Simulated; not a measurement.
TiPNH$_{5}$Cl$_{3}$: several calculations on one system

### Relaxation

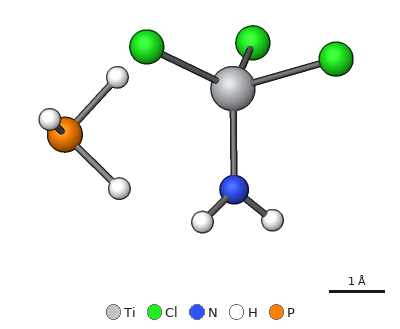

TiPNH5Cl3, before the relaxation. Style: ball-and-stick. Shown at a tilt.

The run was meant to prepare an end point of a later path (reaction) calculation, from a guessed geometry; whether the relaxed structure still is that end point isn't judged here.

The calculation used RKS PBE/def2-SVP.

Input file:
```yaml
crystal:
  periodic: [false, false, false]
  atoms:
    - { symbol: Ti, position_ang: [-0.043208, -0.028169, 0.060536] }
    - { symbol: Cl, position_ang: [-0.353067, 0.144592, 2.36508] }
    - { symbol: Cl, position_ang: [1.924335, 0.174984, -0.903234] }
    - { symbol: Cl, position_ang: [-1.203037, 1.697096, -0.649482] }
    - { symbol: "N", position_ang: [-0.960476, -1.477717, -0.629858] }
    - { symbol: H, position_ang: [-1.926972, -1.716515, -0.358756] }
    - { symbol: H, position_ang: [-0.639108, -2.056709, -1.418982] }
    - { symbol: P, position_ang: [1.838244, -2.854048, 1.358908] }
    - { symbol: H, position_ang: [0.567302, -3.014185, 0.703521] }
    - { symbol: H, position_ang: [2.470432, -2.338669, 0.176411] }
    - { symbol: H, position_ang: [1.505955, -1.559259, 1.862655] }
basis:
  gaussian: { orbitals: def2-SVP }
hamiltonian:
  xc: pbe
relax:
  f_tol: 0.03
  max_steps: 50
```

Run as
```bash
dft run input.yaml --threads 4 --pin off --max-ram 5120MiB --backend cpu --events-out ev --progress --plain --runs-dir out
```

### Where does the relaxation end?

After 13 geometry steps the energy has fallen by 28.1 kJ/mol. The largest force component goes from 1.2 to 0.012 eV/Å. The forces were under the threshold at step 6 (counted from 0), but the run went on from there. The largest move after the best rigid fit is that of H11, 0.89 Å. Largest moves by element: H 0.89 Å, P 0.51 Å, Cl 0.50 Å, Ti 0.46 Å, N 0.20 Å. Some distances before and after: Ti1–H11 2.827 → 4.071 Å, Ti1–Cl2 2.332 → 2.198 Å, P8–H11 1.429 → 1.441 Å, Ti1–Cl3 2.200 → 2.195 Å. Among the angles between lasting bonds that change: Cl2–Ti1–Cl3 123.0° → 115.0°, Cl2–Ti1–Cl4 101.0° → 109.0°, Cl3–Ti1–Cl4 105.0° → 110.0°.

Step by step:

```csv
step,"E − E(0), kJ/mol","largest force component, eV/Å"
0,0.00,1.1501
1,-18.22,0.3619
2,-24.51,0.3855
3,-26.98,0.1007
4,-27.31,0.2155
5,-27.67,0.0747
6,-27.83,0.0228
7,-27.87,0.1219
8,-27.91,0.0650
9,-27.96,0.0106
10,-28.00,0.0718
11,-28.03,0.0556
12,-28.04,0.0198
13,-28.06,0.0121
```

Final geometry:

```xyz
11

Ti   -0.2729    0.3137   -0.1490
Cl   -0.2752    0.3942    2.0471
Cl    1.7141    0.3885   -1.0778
Cl   -1.5287    1.9469   -0.9277
N    -1.0364   -1.2966   -0.6413
H    -1.8092   -1.7533   -0.1413
H    -0.7726   -1.8249   -1.4819
P     2.0377   -3.3265    1.4007
H     0.8130   -3.2050    0.6476
H     2.6970   -2.3573    0.5620
H     1.6137   -2.3083    2.3284
```

After the run, drawn alike:

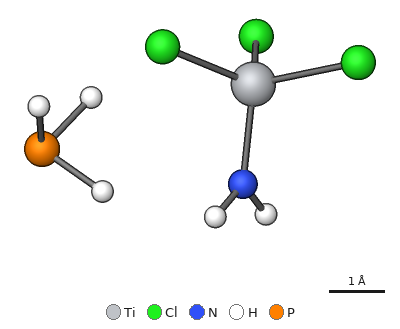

Limits of the set-up: the start holds two separate molecules, 2.5 Å apart at their closest, whose relative position is a soft coordinate and is computed without a dispersion correction.

### Relaxation

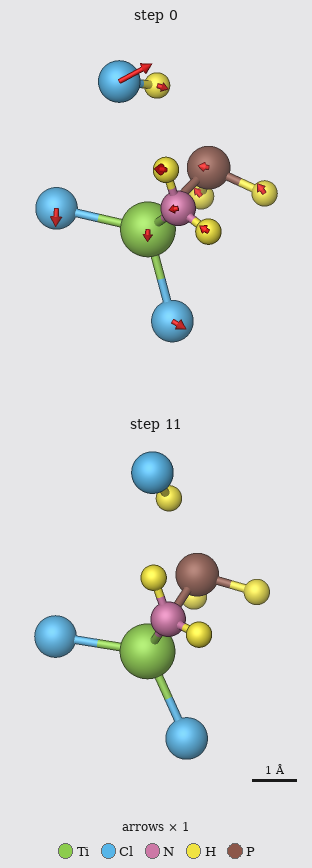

The structure of TiPNH5Cl3 before (top) and after (bottom) a relaxation, at one scale. The red arrows give the displacements, at their true length.

The picture is a ball-and-stick view, seen from a free direction.

The run was meant to prepare an end point of a later path (reaction) calculation, from a guessed geometry; whether the relaxed structure still is that end point isn't judged here.

Level of theory: RKS PBE/def2-SVP. Set-up: no spin polarisation; force threshold 0.03 eV/Å; at most 50 steps.

Question: Summarise the run.

Answer: A Cl atom moves most after the best rigid fit: 0.87 Å. By element the largest moves are Cl 0.87 Å, H 0.37 Å, Ti 0.30 Å, P 0.27 Å, N 0.24 Å. Near-neighbour distances that change, for instance: Cl–Ti 3.579 → 4.239 Å, P–Ti 2.428 → 2.461 Å, N–Ti 1.845 → 1.836 Å, Cl–Ti 2.202 → 2.195 Å. Among the angles between lasting bonds that change: Cl–Ti–N 120.6° → 113.9°, Cl–Ti–Cl 114.2° → 119.8°, N–Ti–P 98.9° → 93.7°. The energy falls by 3.08 kcal/mol in 10 accepted moves (11 points after the start). Largest force component: 0.56 eV/Å at the start, 0.028 eV/Å at the end. The line search rejected the trial step at point 5 of the run, counted from 0.

Limits of the set-up: the start holds two separate molecules, 2.5 Å apart at their closest, whose relative position is a soft coordinate and is computed without a dispersion correction.

### Path

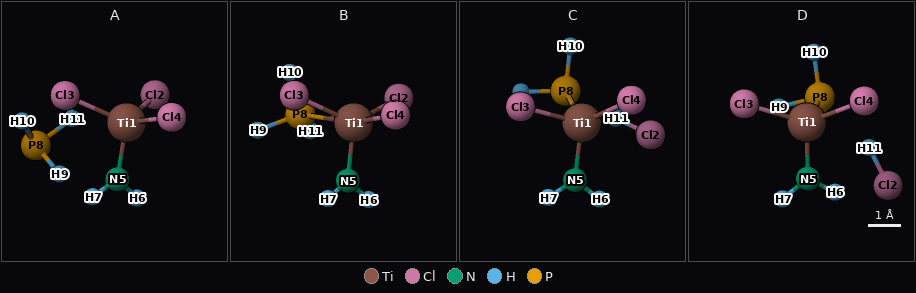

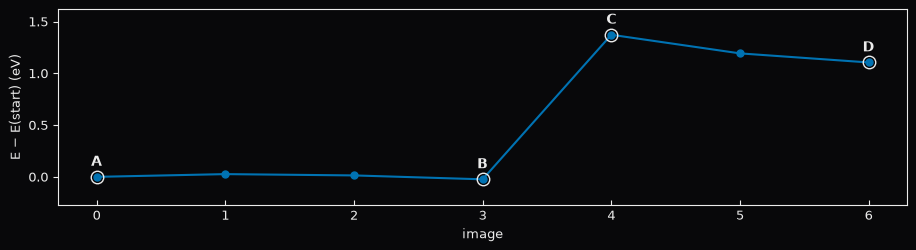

A nudged-elastic-band calculation for TiPNH5Cl3, made up at the start of TiNH₂Cl₃ and PH$_{3}$. Images are numbered from 0 (start) to 6 (end). Frames A to D are images 0, 3, 4, 6. Style: ball-and-stick. Shown from a free direction.

Computed with RKS PBE/def2-SVP. Run with 5 movable images; climbing image; force threshold 0.05 eV/Å; iteration limit 60; starting path through a guess of the saddle point.

Q: What happens along the path, and what is the barrier?

A: The highest point, image 4, lies 1.37 eV above the start and 0.27 eV above the end; the end is at +1.11 eV relative to the start. Image 3 lies below both ends, at −0.02 eV, which points to an intermediate minimum that so few images don't resolve. The path has more than one stage, and so few images may leave a stage unresolved. Breaking: P8–H11 (1.44 → 1.83 at the top → 2.28 Å), Ti1–Cl2 (2.20 → 2.83 at the top → 4.24 Å). Forming: Cl2–H11 (3.31 → 1.46 at the top → 1.34 Å), Ti1–P8 (4.58 → 2.55 at the top → 2.46 Å). The band converged in 55 iterations. The largest component of the band force went from 6.1 to 0.037 eV/Å. The climbing image converged on the top of the path. Its vibrational analysis gives one imaginary mode (203i cm⁻¹), as a transition state must have.

Limits of the set-up: the start holds two separate molecules, 3.0 Å apart at their closest, whose relative position is a soft coordinate and is computed without a dispersion correction.

The run took 11 min on 4 threads of Arm Neoverse V1 (shared host), peak memory 0.25 GiB.
